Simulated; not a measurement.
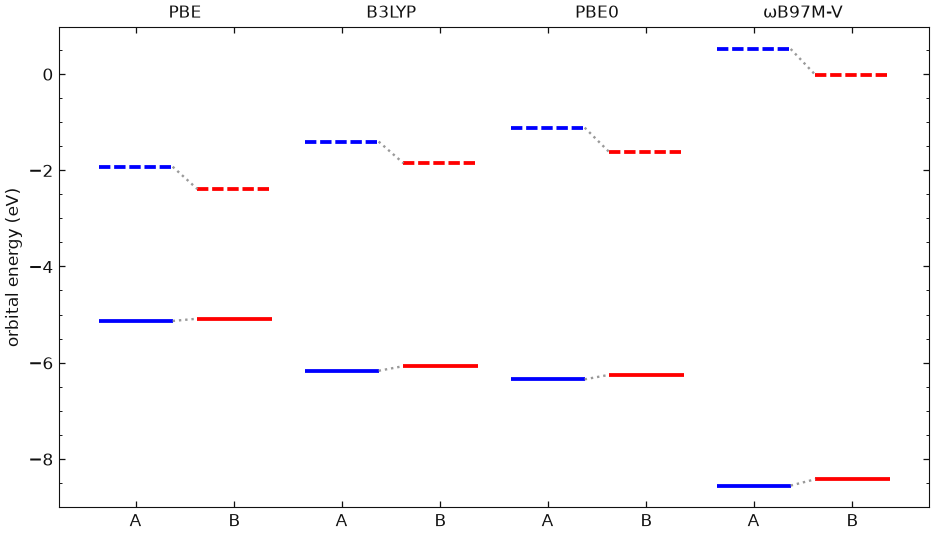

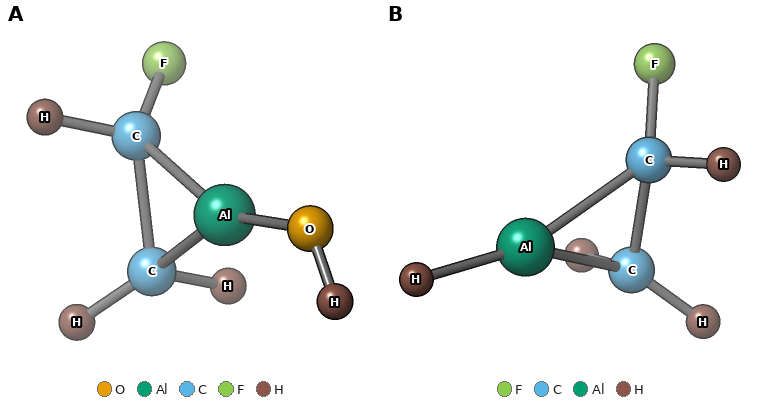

One change: A, C₂H₄AlFO (SMILES [OH][Al]1[CH2][C@@H]1F), becomes B, C₂H₄AlF (SMILES F[C@@H]1[CH2][AlH]1). OH on Al is replaced by H. HOMO (solid) and LUMO (dashed) computed in def2-TZVPP at PBE0-D4/def2-TZVP geometries, both minima by their frequencies, gas phase. Empty levels above zero depend strongly on the basis.

### What does the change do to HOMO and LUMO?

PBE: the HOMO rises by 0.05 eV, the LUMO falls by 0.46 eV, and the separation goes from 3.20 to 2.69 eV. B3LYP: the HOMO rises by 0.10 eV, the LUMO falls by 0.45 eV, and the separation goes from 4.76 to 4.22 eV. PBE0: the HOMO rises by 0.09 eV, the LUMO falls by 0.51 eV, and the separation goes from 5.23 to 4.63 eV. ωB97M-V: the HOMO rises by 0.13 eV, the LUMO falls by 0.54 eV, and the separation goes from 9.07 to 8.40 eV.

### Do the functionals agree on the effect?

They agree on the direction for both levels; the HOMO shift lies between 0.05 and 0.13 eV and the LUMO shift between −0.54 and −0.45 eV, while the separations themselves differ by up to 5.9 eV between functionals.
